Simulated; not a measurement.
A series of calculations on AlH2Cl2

**1. Relaxation**

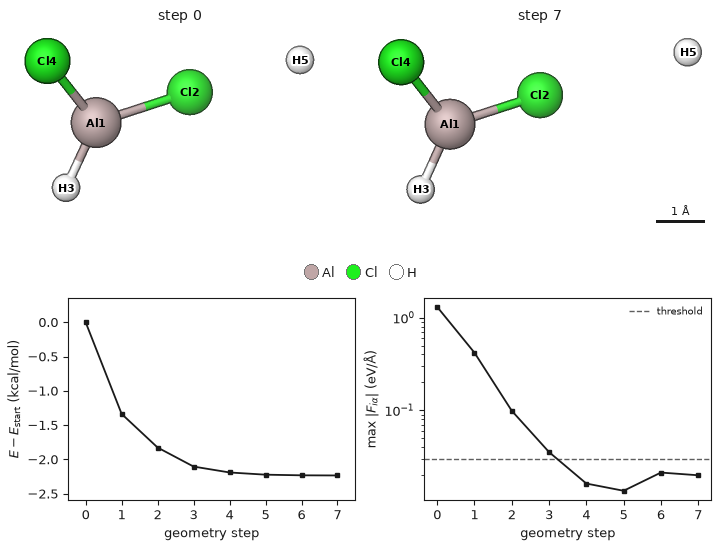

First and last geometry of a relaxation of AlH2Cl2 (multiplicity 2), with the history of the run. A ball-and-stick model, seen at a tilt.

The run was meant to prepare an end point of a later path (reaction) calculation, from a guessed geometry; whether the relaxed structure still is that end point isn't judged here.

The calculation used an electronic-structure code, UKS BHLYP/cc-pVDZ.

Input
```yaml
crystal:
  periodic: [false, false, false]
  atoms:
    - { symbol: Al, position_ang: [-0.010531, 0.0, -0.082609] }
    - { symbol: Cl, position_ang: [-0.046042, 0.0, 2.109736] }
    - { symbol: H, position_ang: [1.326357, 0.0, -0.880413] }
    - { symbol: Cl, position_ang: [-1.849326, 0.0, -1.094781] }
    - { symbol: H, position_ang: [-0.000658, 0.0, 4.683067] }
magnetization:
  spin_polarized: true
  initial_magnetization: 1
basis:
  gaussian: { orbitals: cc-pVDZ }
hamiltonian:
  xc: { name: BHLYP }
relax:
  f_tol: 0.03
  max_steps: 50
```

Run as
```bash
dft run input.yaml --threads 2 --pin off --max-ram 3072MiB --backend cpu --events-out ev --progress --plain --runs-dir out
```

Question: What do the curves and the structures tell?

Answer: It converged. After 7 geometry steps the energy has fallen by 2.23 kcal/mol. The largest force component goes from 1.3 to 0.02 eV/Å. The largest move after the best rigid fit is that of H5, 0.65 Å. Largest moves by element: H 0.65 Å, Cl 0.23 Å, Al 0.14 Å. Among the contacts that change: Al1–Cl2 2.193 → 2.108 Å, Al1–Cl4 2.099 → 2.110 Å.

```csv
step,"E − E(0), kcal/mol","largest force component, eV/Å"
0,0.00,1.3040
1,-1.34,0.4179
2,-1.83,0.0987
3,-2.10,0.0354
4,-2.19,0.0162
5,-2.22,0.0135
6,-2.23,0.0213
7,-2.23,0.0199
```

Limits of the set-up: the start holds two separate molecules, 2.6 Å apart at their closest, whose relative position is a soft coordinate and is computed without a dispersion correction.

**2. Relaxation**

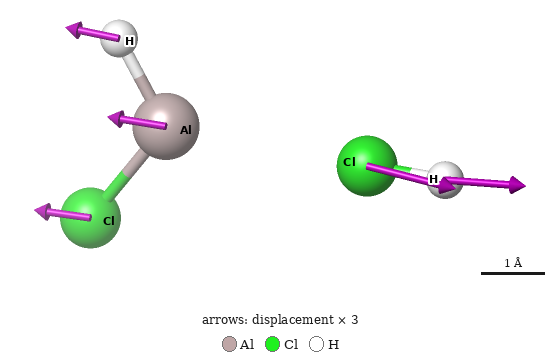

A relaxation of AlH2Cl2 (multiplicity 2). The starting structure is drawn; purple arrows show the displacements, magnified 3 times. The two geometries are superimposed by the best rigid fit.

A ball-and-stick model, seen from a free direction.

The run was meant to prepare an end point of a later path (reaction) calculation, from a guessed geometry; whether the relaxed structure still is that end point isn't judged here.

These are results of UKS BHLYP/cc-pVDZ, not measurements. Set-up: collinear spin; force threshold 0.03 eV/Å; at most 50 steps.

**What happened in the run?**

After 5 geometry steps the energy has fallen by 7.47 kJ/mol. Largest force component: 1.3 eV/Å at the start, 0.0073 eV/Å at the end. The atom that moves furthest after the best rigid fit is a Cl atom (0.51 Å). By element the largest moves are Cl 0.51 Å, H 0.46 Å, Al 0.34 Å. Some distances before and after: Al–Cl 3.435 → 4.280 Å, Cl–H 1.331 → 1.285 Å.

Limits of the set-up: the start holds two separate molecules, 3.4 Å apart at their closest, whose relative position is a soft coordinate and is computed without a dispersion correction.

**3. Path**

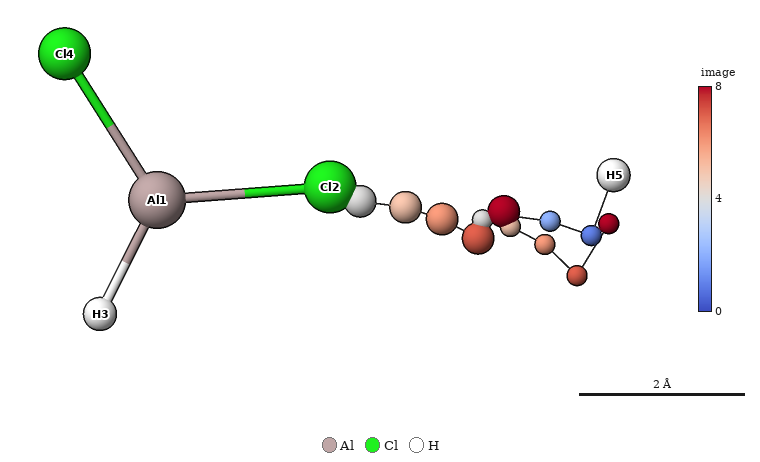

A nudged-elastic-band calculation for AlH2Cl2 (multiplicity 2), made up at the start of AlHCl$_{2}$ and H. Images are numbered from 0 (start) to 8 (end). The start is drawn whole; smaller spheres mark the moving atoms (Cl, H) in the later images, joined by lines and coloured by the number of the image. A ball-and-stick model, seen at a tilt.

Computed with UKS BHLYP/cc-pVDZ. Set-up: 7 movable images; climbing image; force threshold 0.05 eV/Å; iteration limit 60; starting path through a guess of the saddle point.

Question: Describe the path and its energy.

Answer: Breaking: Al1–Cl2 (2.11 → 2.45 at the top → 4.28 Å). Forming: Cl2–H5 (3.45 → 1.50 at the top → 1.29 Å). The energy climbs by 1.03 eV to image 4 and then falls by 0.64 eV, so the end point sits at +0.39 eV. The band converged in 11 iterations. The largest component of the band force went from 4 to 0.026 eV/Å. The climbing image converged on the top of the path. Its vibrational analysis gives 2 imaginary modes over 30i cm⁻¹, so it isn't confirmed as a transition state.

Limits of the set-up: the start holds two separate molecules, 3.4 Å apart at their closest, whose relative position is a soft coordinate and is computed without a dispersion correction.

Wall-clock times: BHLYP/cc-pVDZ relaxation (2 runs, 5 atoms), 12 to 15 s each; BHLYP/cc-pVDZ vibrational analysis, 34 s; BHLYP/cc-pVDZ path search (5 atoms), 2.4 min. They ran on 2 threads of Arm Neoverse V1. The times give a sense of scale, and aren't a controlled comparison. The hosts were shared, so the times are rough. The program was a development build.
